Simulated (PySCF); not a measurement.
C₅H₈BClSi (charge +1, doublet)

```xyz
16

C    -2.1781    0.0737   -1.5217
C    -1.2302    0.0608   -0.5811
C     0.1623   -0.1812   -0.8405
C     1.0327   -0.1914    0.2128
C     2.5081   -0.4142   -0.0148
Cl    3.1992    1.0409   -0.7992
B     0.4591    0.0678    1.5817
Si   -1.5534    0.3658    1.3043
H    -3.2126    0.2619   -1.2904
H    -1.9499   -0.1090   -2.5625
H     0.4854   -0.3416   -1.8615
H     3.0466   -0.5734    0.9173
H     2.6731   -1.2521   -0.6938
H     0.9508    0.1168    2.6302
H    -2.4121   -0.6520    1.9162
H    -1.9885    1.7361    1.5917
```

Geometry: GFN2-xTB.

Level of theory: UKS B3LYP, pcH-1 on B C Cl H Si, non-relativistic, mean-field spin-orbit, GIAO in PySCF 2.14.0, density-fitted response routines.

What will maps of the electron density, electron localisation function and spin density show?

Answer. C–C (1.34 Å): ρ at the midpoint is about 2.3 e/Å³; the ELF peaks at about 0.95 between the atoms; a multiple bond.
C–B (1.51 Å): the density is about 1.5 e/Å³ at the midpoint; the ELF peaks at about 0.95 between the atoms, as expected for localised, covalent bonding.
C–Si (1.94 Å): ρ is about 0.86 e/Å³ halfway; the ELF peaks at about 0.95 between the atoms; localised, covalent bonding.
Si–B (2.05 Å): ρ at the midpoint is about 0.63 e/Å³; the ELF peaks at about 0.95 between the atoms; localised, covalent bonding.
The unpaired spin (1 electron) lies mostly on B7 (about 0.3), Si8 (about 0.3), Cl6 (about 0.1), C4 (about 0.1) and C2 (about 0.1), in electrons by Hirshfeld's partition.

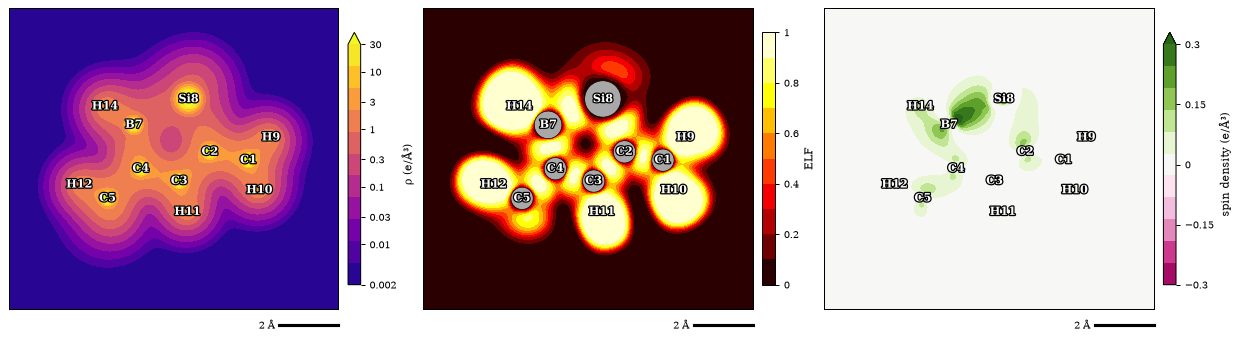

Computed electron density, electron localisation function and spin density on the plane of atoms C4, C3 and H11, in this order. Grey discs cover the atomic cores in the ELF map. 

Timing: the PySCF run behind this (16 atoms in its input) took 2.8 min on one thread of Arm Neoverse V2, with a peak memory of 0.96 GiB. The host was shared with other jobs.
